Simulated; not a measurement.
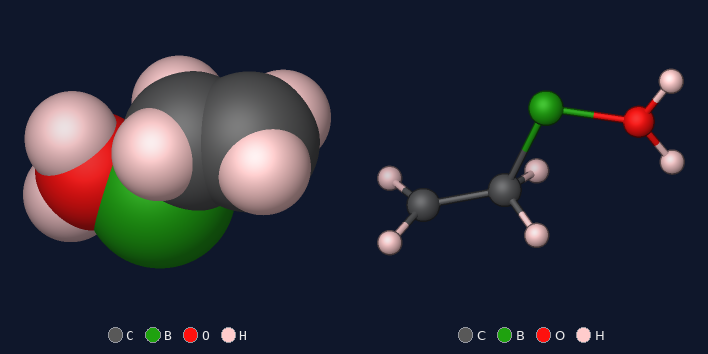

The same structure drawn twice, from different directions.

State: charge +1, singlet. Computed geometry: PBE0-D4/def2-TZVP optimisation. No frequency run is at hand to confirm it as a minimum.

### Count the atoms of each element.

C2H6BO(+), 10 atoms: 2 carbon, 6 hydrogen, 1 boron and 1 oxygen.

### Which point group does it belong to?

Cs.

### How many sets of symmetry-equivalent atoms are there?

8: 1 C, 1 C, 1 B, 1 O, 2 H, 2 H, 1 H, 1 H.

### How many bonds of each kind are drawn?

4 C–H, 2 O–H, 1 C–C, 1 C–B, 1 B–O. Sticks follow a distance rule.

Timing: the PBE0-D4/def2-TZVP run behind this (10 atoms in its input) took 33 s of wall time on 2 threads of Arm Neoverse V2. The host was shared, and the program was a development build.
